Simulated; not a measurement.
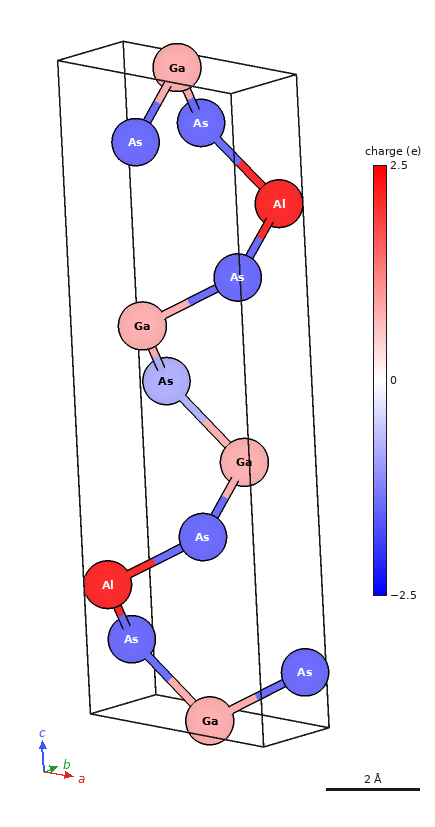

Ball-and-stick drawing of the structure, looking slightly off an axis. The cell (the run's own, in a reduced setting) is outlined; an atom on or near a face, edge or corner is repeated at each equivalent position. The atoms of this Al$_{2}$Ga$_{3}$As$_{5}$ cell are coloured by their Bader charge.

Method used: DFT r2SCAN, scalar-relativistic, plane waves, PAW. It ran with wavefunction cutoff 500 eV, k-points about 0.22 Å⁻¹ apart, Gaussian smearing of 0.02 eV, no spin polarisation.

Summarise the charge transfer.

Most positive: Al; most negative: As. Charges: about Al +2.1 e; Ga +0.8 e; As -1.4 to -0.8 e.

The initial geometry was a structure type filled with these elements by a generator (whether the compound takes this form wasn't checked). Earlier steps of the study, as a rule a relaxation of our own, may have changed the cell and positions, so they can lie some per cent off the listed ones. It went into a calculation with the program.

Time and hardware: the r2SCAN single point behind this (10 atoms in its input) needed 9.2 min on 4 threads of Arm Neoverse V1, with a peak memory of 4.6 GiB. The host was shared with other jobs. The program was a development build.
